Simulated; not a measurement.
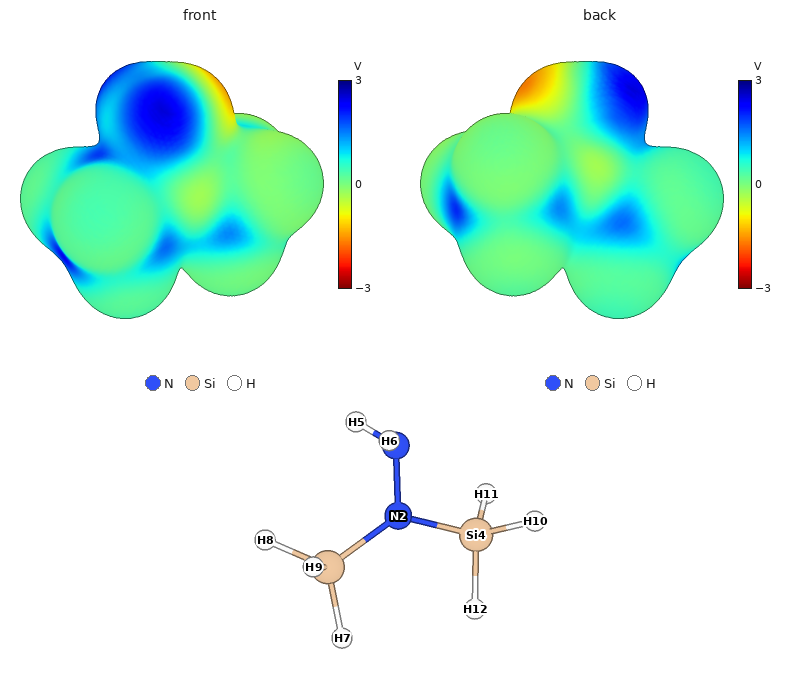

*H$_{8}$N$_{2}$Si$_{2}$ (SMILES NN([SiH3])[SiH3]). The electrostatic potential painted on the density surface at 0.004 e/bohr³, seen from the front and from behind; red is negative and blue positive. The bare structure is drawn below in the same view.*

Geometry: PBE0-D4/def2-SVP.

All numbers below come from isolated molecule in a Gaussian basis; Kohn-Sham density functional theory, functional PBE0.

```xyz
12

N    -1.1077    0.9620   -0.6259
N    -0.1044    0.1012   -0.1005
Si   -0.1155   -0.2476    1.6094
Si    0.9620   -0.4357   -1.3772
H    -2.0362    0.5754   -0.4506
H    -1.0599    1.8787   -0.1791
H     1.0211   -1.1597    1.9246
H    -1.4130   -0.8848    2.0071
H     0.0039    1.0186    2.4031
H     1.6501    0.7175   -2.0335
H     0.2164   -1.1948   -2.4270
H     1.9831   -1.3306   -0.7505
```

Which sites attract a positive test charge, and which a negative one?

Answer. A positive charge is drawn to the negative regions and a negative charge to the positive ones. The most negative region (about −1.5 V) lies over N1, the most positive (about +2.4 V) over H5 and H6. N1 is a likely acceptor of a hydrogen bond.

How polar is the molecule by this calculation?

Answer. Its dipole moment is 1.34 D.

The run behind this (12 atoms in its input) took 9.9 s (wall time) on 2 threads of Arm Neoverse V1. The command was `dft run input.yaml --threads 2 --pin off --max-ram 5220MiB --events-out events.jsonl --progress --plain --runs-dir runs`. The host was shared with other jobs. The program was a development build.
